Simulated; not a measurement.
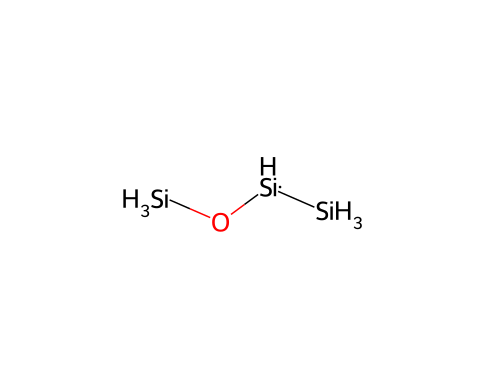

A structural formula. Charge 0, doublet.

> Write the SMILES.

[SiH3]O[SiH][SiH3]

> What is the molecular formula?

H7OSi3.

> An optimisation with PBE0-D4/def2-TZVP gave a structure of which point group?

C1. Other conformers may differ.

The parts below concern this one geometry. Atoms keep their numbers from picture to picture. The computed structure is the end point of a PBE0-D4/def2-TZVP optimisation.

Shape

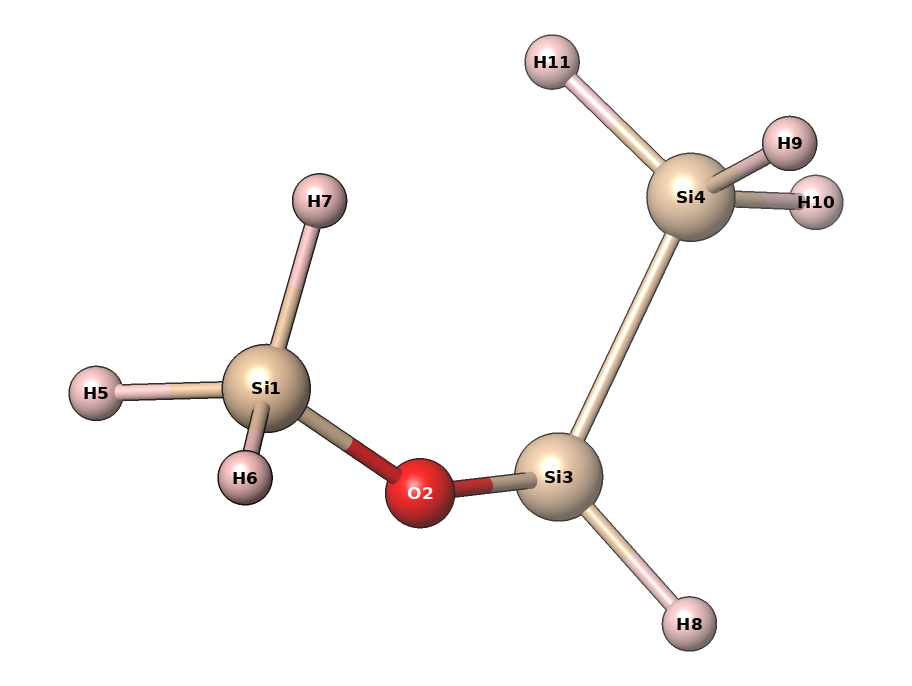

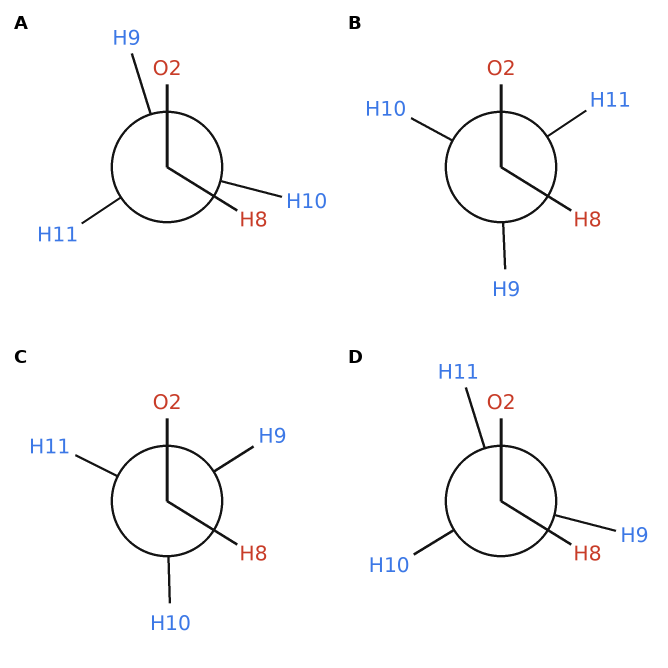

Depth is shown by fading: the farther an atom, the more it takes the colour of the background. Bonds that would overlap in a projection are set slightly apart.

> Which Newman projection shows the view along Si3–Si4, with Si3 in front?

C. The torsion angle O2–Si3–Si4–H9 is 58°, synclinal (gauche).

Vibrations

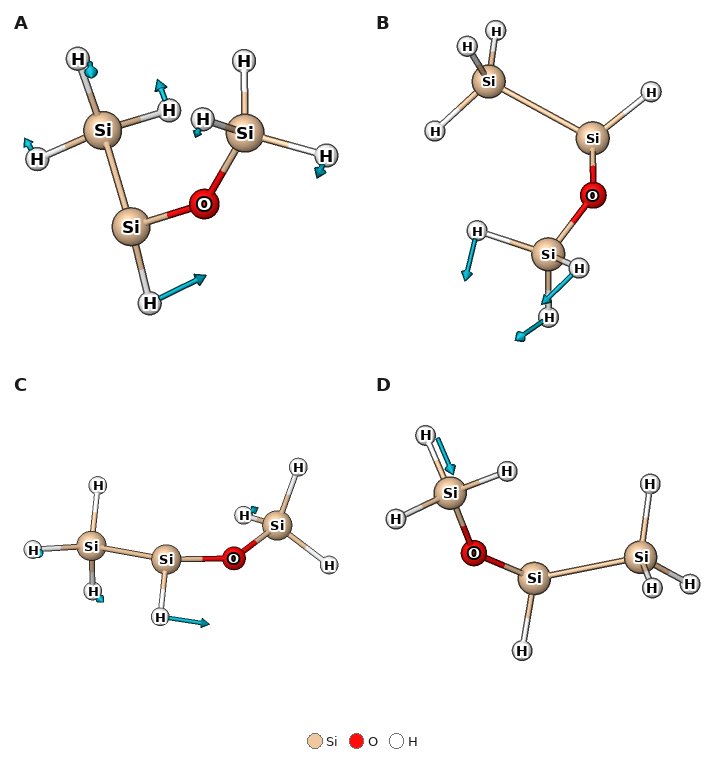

4 normal modes of one molecule or complex, as arrows. Harmonic vibrations computed with UKS PBE0-D4/def2-TZVP at a stationary point of the same level.

> Match the panels to the wavenumbers 600 cm⁻¹, 789 cm⁻¹, 978 cm⁻¹, 2232 cm⁻¹.

A: 600 cm⁻¹, H–Si–Si bending
B: 978 cm⁻¹, angle bending
C: 789 cm⁻¹, angle bending
D: 2232 cm⁻¹, Si–H stretching

Dipole moment

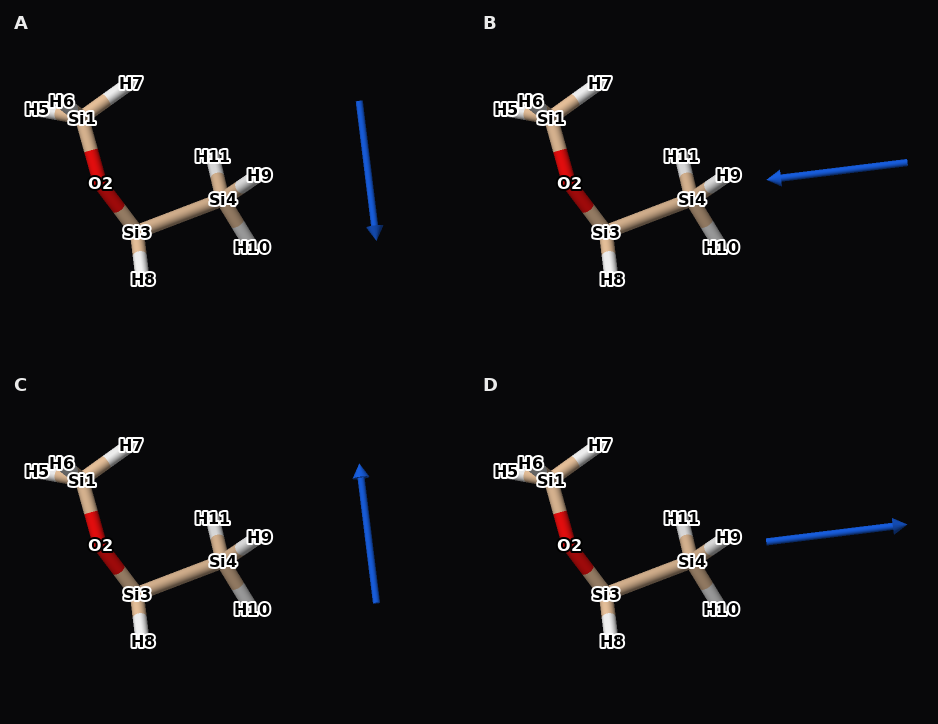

The same molecule four times, each with an arrow. Properties computed with UKS PBE-D4/def2-TZVPP.

> Which arrow points along the dipole moment, from the negative to the positive end?

C. The dipole moment is 0.36 D; it points from the side of H8 to the side of H7 (the outermost atoms at the two ends).

Levels of theory compared

Program: an electronic-structure code.

Compare HOMO energy (eV) at these levels: B3LYP-D4/def2-TZVPP; BHLYP-D4/def2-TZVPP; BLYP-D4/def2-TZVPP; r2SCAN0-D4/def2-TZVPP; ωB97M-V/def2-QZVPP; ωB97M-V/def2-SVP.

| level | HOMO energy (eV) |
| --- | --- |
| B3LYP-D4/def2-TZVPP | −5.54 |
| BHLYP-D4/def2-TZVPP | −6.70 |
| BLYP-D4/def2-TZVPP | −4.53 |
| r2SCAN0-D4/def2-TZVPP | −6.07 |
| ωB97M-V/def2-QZVPP | −7.57 |
| ωB97M-V/def2-SVP | −7.47 |

Run times: 9 timed runs behind this (inputs of 11 atoms) took 3.2 s to 2.4 min of wall time each (median 6.5 s), on 4 threads of AMD EPYC 7B13. For example: BLYP-D4/def2-TZVPP single point, 3.2 s; wB97M-V/def2-SVP single point, 5.5 s; BHLYP-D4/def2-TZVPP single point, 5.5 s; r2SCAN0-D4/def2-TZVPP single point, 8.5 s; wB97M-V/def2-QZVPP single point, 34 s; PBE0-D4/def2-TZVP vibrational analysis, 2.4 min. Launch command: `dft run in.yaml --threads 4 --pin off --events-out ev --progress --plain --max-ram 10444MiB`. Each time covers all that its run computed. The hosts were shared, and the program was a development build.
